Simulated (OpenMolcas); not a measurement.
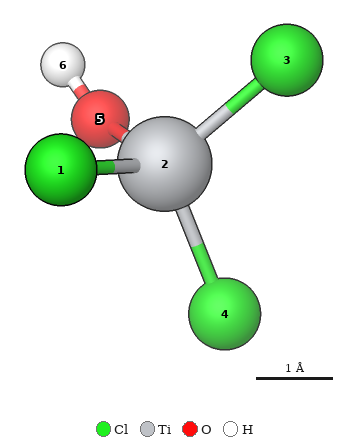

The structure as given in the input (ball-and-stick view, seen at a tilt; atoms are numbered from 1 in the order of the input). Sticks mark near contacts. Bond lengths as drawn: Cl–Ti 2.18 Å, H–O 0.96 Å and O–Ti 1.74 Å.

TiHCl3O: single-point calculation (part 1 of 3)

The run: single-point calculation of TiHCl3O, SMILES Cl[Ti](Cl)(Cl)O. Method and program: CASSCF/ANO-RCC-VDZP, DKH2 (OpenMolcas 26.06).

The geometry comes from this level: PBE0-D4/def2-TZVP.

### Input file
```
* Cl3HOTi CASSCF
&gateway
coord=mol.xyz
basis=ANO-RCC-MB
group=NoSym
&seward
&rasscf
fileorb=$CurrDir/step1.LocOrb
alter=2
1 34 41
1 42 49
spin=1
nactel=2 0 0
inactive=40
ras2=2
orblisting=Nothing
>>> COPY $Project.RunFile RUNFIL1
>>> COPY $Project.RasOrb INPORB
&gateway
coord=mol.xyz
basis=ANO-RCC-VDZP
group=NoSym
ricd
&seward
>>> COPY $Project.RunFile RUNFIL2
&expbas
&rasscf
fileorb=$Project.ExpOrb
spin=1
nactel=2 0 0
inactive=40
ras2=2
orblisting=Nothing
```

### File mol.xyz
```
6

Cl    -1.629250    -0.831330     1.360800
Ti    -0.080580    -0.347470    -0.093680
Cl     1.757320    -1.362960     0.488070
Cl    -0.693400    -0.978720    -2.087950
O      0.191890     1.375840    -0.087440
H      0.454040     2.144630     0.420190
```

Run as:
```bash
export MOLCAS_MEM=1860
pymolcas step2.inp > step2.log
```

### Log
```
--- Start Module: gateway ---

                                              &GATEWAY

                       available to each process: 1.9 GB of memory, 1 thread

++    Symmetry information:
      ---------------------

                    Character Table for C1

                             E
                    a        1  x, y, xy, Rz, z, xz, Ry, yz, Rx, I
--

++    Basis set information:
      ----------------------

      Basis set label: CL.ANO-RCC...3S2P.

      Electronic valence basis set:
      ------------------
      Associated Effective Charge  17.000000 au
      Associated Actual Charge     17.000000 au
      Nuclear Model: Point charge

      Shell  nPrim  nBasis  Cartesian Spherical Contaminant
         s      17       3        X
         p      12       2        X

      Basis set label: TI.ANO-RCC...4S3P1D.

      Electronic valence basis set:
      ------------------
      Associated Effective Charge  22.000000 au
      Associated Actual Charge     22.000000 au
      Nuclear Model: Point charge

      Shell  nPrim  nBasis  Cartesian Spherical Contaminant
         s      21       4        X
         p      15       3        X
         d      10       1                 X

      Basis set label: CL.ANO-RCC...3S2P.

      Electronic valence basis set:
      ------------------
      Associated Effective Charge  17.000000 au
      Associated Actual Charge     17.000000 au
      Nuclear Model: Point charge

      Shell  nPrim  nBasis  Cartesian Spherical Contaminant
         s      17       3        X
         p      12       2        X

      Basis set label: O.ANO-RCC...2S1P.

      Electronic valence basis set:
      ------------------
      Associated Effective Charge   8.000000 au
      Associated Actual Charge      8.000000 au
      Nuclear Model: Point charge

      Shell  nPrim  nBasis  Cartesian Spherical Contaminant
         s      14       2        X
         p       9       1        X

      Basis set label: H.ANO-RCC...1S.

      Electronic valence basis set:
      ------------------
      Associated Effective Charge   1.000000 au
      Associated Actual Charge      1.000000 au
      Nuclear Model: Point charge

      Shell  nPrim  nBasis  Cartesian Spherical Contaminant
         s       8       1        X
--

++    Molecular structure info:
      -------------------------

                    ************************************************
                    **** Cartesian Coordinates / bohr, angstrom ****
                    ************************************************

     Center  Label                x              y              z                     x              y              z
        1      CL1             -3.078836      -1.570986       2.571539             -1.629250      -0.831330       1.360800
        2      TI2             -0.152274      -0.656623      -0.177030             -0.080580      -0.347470      -0.093680
        3      CL3              3.320854      -2.575621       0.922319              1.757320      -1.362960       0.488070
        4      CL4             -1.310336      -1.849513      -3.945654             -0.693400      -0.978720      -2.087950
        5      O5               0.362620       2.599961      -0.165238              0.191890       1.375840      -0.087440
        6      H6               0.858011       4.052763       0.794044              0.454040       2.144630       0.420190

                    ***************************************
                    *    InterNuclear Distances / bohr    *
                    ***************************************

               1 CL1           2 TI2           3 CL3           4 CL4           5 O5            6 H6
    1 CL1      0.000000
    2 TI2      4.117700        0.000000
    3 CL3      6.684703        4.117491        0.000000
    4 CL4      6.758622        4.119056        6.758129        0.000000
    5 O5       6.060558        3.297058        6.059750        6.073561        0.000000
    6 H6       7.091179        4.913449        7.072307        7.874219        1.810047        0.000000

                    *******************************************
                    *    InterNuclear Distances / angstrom    *
                    *******************************************

               1 CL1           2 TI2           3 CL3           4 CL4           5 O5            6 H6
    1 CL1      0.000000
    2 TI2      2.178993        0.000000
    3 CL3      3.537392        2.178883        0.000000
    4 CL4      3.576509        2.179710        3.576248        0.000000
    5 O5       3.207109        1.744728        3.206682        3.213990        0.000000
    6 H6       3.752490        2.600085        3.742504        4.166857        0.957836        0.000000
--

            Nuclear Potential Energy            537.72716911 au

--- Stop Module: gateway /rc=_RC_ALL_IS_WELL_ ---

--- Start Module: seward ---

                                              &SEWARD

                       available to each process: 1.9 GB of memory, 1 thread

               SEWARD will generate:
                  Multipole Moment integrals up to order  2
                  Kinetic Energy integrals
                  Nuclear Attraction integrals (point charge)
                  One-Electron Hamiltonian integrals
                  Velocity integrals
                  Relativistic Douglas-Kroll-Hess integrals:
                    - Parametrization         : EXP
                    - DKH order of Hamiltonian: 2
                    - DKH order of Properties : 0
                         - multipole moment operators
                         - electric potential operators
                         - contact operators
                  Orbital angular momentum around ( -0.2237  -1.1509  -0.1538 )
                  Velocity quadrupole around ( -0.2237  -1.1509  -0.1538 )
                  Atomic mean-field integrals
                  Two-Electron Repulsion integrals

                   Integrals are discarded if absolute value <: 1.00E-14
                   Integral cutoff threshold is set to       <: 1.00E-16

            Nuclear Potential Energy            537.72716911 au

      Basis set specifications :
      Symmetry species         a
      Basis functions           51

--- Stop Module: seward /rc=_RC_ALL_IS_WELL_ ---
--- Module seward spent 5 seconds ---

--- Start Module: rasscf ---

                                              &RASSCF

                       available to each process: 1.9 GB of memory, 1 thread

      Header of the ONEINT file:
      --------------------------

      OrdInt status: non-squared

      Cartesian coordinates in angstrom:
      -----------------------------------------------------
      No.  Label        X            Y            Z
      -----------------------------------------------------
       1   CL1       -1.62925000  -0.83133000   1.36080000
       2   TI2       -0.08058000  -0.34747000  -0.09368000
       3   CL3        1.75732000  -1.36296000   0.48807000
       4   CL4       -0.69340000  -0.97872000  -2.08795000
       5   O5         0.19189000   1.37584000  -0.08744000
       6   H6         0.45404000   2.14463000   0.42019000
      -----------------------------------------------------
      Nuclear repulsion energy =  537.72716911

++    Wave function specifications:
      -----------------------------

      Number of closed shell electrons          80
      Number of electrons in active shells       2
      Max number of holes in RAS1 space          0
      Max nr of electrons in RAS3 space          0
      Number of inactive orbitals               40
      Number of active orbitals                  2
      Number of secondary orbitals               9
      Spin quantum number                      0.0
      State symmetry                             1
--

++    Orbital specifications:
      -----------------------

      Symmetry species                           1
                                                 a
      Frozen orbitals                            0
      Inactive orbitals                         40
      Active orbitals                            2
      RAS1 orbitals                              0
      RAS2 orbitals                              2
      RAS3 orbitals                              0
      Secondary orbitals                         9
      Deleted orbitals                           0
      Number of basis functions                 51
--

++    CI expansion specifications:
      ----------------------------

      Number of CSFs                             3
      Number of spin combinations                3
      Number of determinants                     4
      Number of root(s) required                 1
      Root chosen for geometry opt.              1
      CI root used                               1

      highest root included in the CI            1
      max. size of the explicit Hamiltonian      3
--

++    Optimization specifications:
      ----------------------------

      RASSCF algorithm: Conventional
      Maximum number of macro iterations       200
      Maximum number of SX iterations          100
      Threshold for RASSCF energy            1.000E-08
      Threshold for max MO rotation          1.000E-01
      Threshold for max BLB element          1.000E-04
      Level shift parameter                  5.000E-01
      Make Quasi-Newton update
--

      The MO-coefficients are taken from the file:
      step1.LocOrb
      Title:Localised orbitals

      Total molecular charge    0.00

      Molecular orbitals exchanged:
        In symmetry  1 :  34  41
        In symmetry  1 :  42  49

      ************************************************************************************************************************
      *                                            Wave function control section                                             *
      ************************************************************************************************************************

                                         RASSCF iterations: Energy and convergence statistics
                                         ----------------------------------------------------

          iter iter root      energy       change     param      element    value   shift minimum  type update hh:mm:ss
 Nr of preliminary CI iterations:   1
      Total energies have been shifted. Add                -2000.00 au
        1   1   11    1  -311.13478321    0.00E+00  -1.31E-01*  41  47 1  3.95E-03*  0.00   0.00    SX    NO    0:00:00
        2   1   13    1  -311.13700556   -2.22E-03* -6.00E-02   28  42 1  7.33E-03*  0.00   0.00    SX    NO    0:00:00
        3   1   11    1  -311.13805451   -1.05E-03* -3.61E-02   28  42 1  4.23E-03*  0.00   0.00    SX    NO    0:00:00
        4   1   11    1  -311.13879069   -7.36E-04* -2.27E-02   28  42 1  5.44E-03*  0.00   0.00    SX    NO    0:00:00
        5   1   11    1  -311.13903908   -2.48E-04* -4.01E-02   35  44 1  4.45E-03*  0.00   2.50    QN   YES    0:00:00
        6   1   11    1  -311.13937176   -3.33E-04* -3.83E-03   31  50 1 -2.22E-03*  0.00   0.99    QN   YES    0:00:00
        7   1   10    1  -311.13940113   -2.94E-05* -1.39E-02   36  43 1 -2.71E-03*  0.00   1.24    QN   YES    0:00:00
        8   1   12    1  -311.13934795    5.32E-05*  2.92E-03   31  50 1  6.01E-03*  0.00   0.40    SX   YES    0:00:00
        9   1   10    1  -311.13943920   -9.12E-05* -1.98E-03   36  43 1 -2.80E-03*  0.00   0.76    QN   YES    0:00:00
       10   1   10    1  -311.13945947   -2.03E-05* -2.94E-03   36  43 1 -1.42E-03*  0.00   2.50    LS   YES    0:00:00
       11   1   11    1  -311.13945893    5.49E-07* -7.96E-04   30  51 1  3.44E-03*  0.00   0.55    QN   YES    0:00:00
       12   1   10    1  -311.13947062   -1.17E-05*  1.95E-03   30  51 1  1.73E-03*  0.00   2.50    QN   YES    0:00:00
       13   1    9    1  -311.13947997   -9.35E-06*  4.79E-04   30  51 1 -5.60E-04*  0.00   0.96    QN   YES    0:00:00
       14   1    9    1  -311.13948084   -8.73E-07* -1.10E-03   36  43 1 -4.60E-04*  0.00   1.14    QN   YES    0:00:00
       15   1   10    1  -311.13948155   -7.11E-07*  5.20E-04   30  51 1  6.03E-04*  0.00   0.71    QN   YES    0:00:00
       16   1    9    1  -311.13948219   -6.35E-07* -3.05E-04   35  44 1  4.25E-04*  0.00   1.10    QN   YES    0:00:00
       17   1    8    1  -311.13948269   -5.03E-07* -2.64E-04   36  43 1 -1.72E-04*  0.00   1.16    QN   YES    0:00:00
       18   1    8    1  -311.13948288   -1.87E-07* -6.60E-04   36  43 1 -1.34E-04*  0.00   1.30    QN   YES    0:00:00
       19   1    8    1  -311.13948312   -2.42E-07* -4.12E-04   36  43 1  2.00E-04*  0.00   0.75    QN   YES    0:00:00
       20   1    8    1  -311.13948307    5.03E-08* -1.73E-04   36  43 1 -1.78E-04*  0.00   0.40    LS   YES    0:00:00
       21   1    7    1  -311.13948312   -5.33E-08*  8.47E-05   25  42 1  1.60E-05   0.00   0.87    QN   YES    0:00:00
       22   1    7    1  -311.13948313   -1.91E-09  -5.70E-04   36  43 1 -3.74E-05   0.00   2.50    QN   YES    0:00:00
      Convergence after 22 iterations
       23   1    7    1  -311.13948311    1.10E-08* -5.70E-04   25  42 1 -6.06E-05   0.00   2.50    QN   YES    0:00:00
```

The OpenMolcas run behind this (6 atoms in its input) took 37 s on one thread of Arm Neoverse V1. The host was shared with other jobs, which can slow a run.
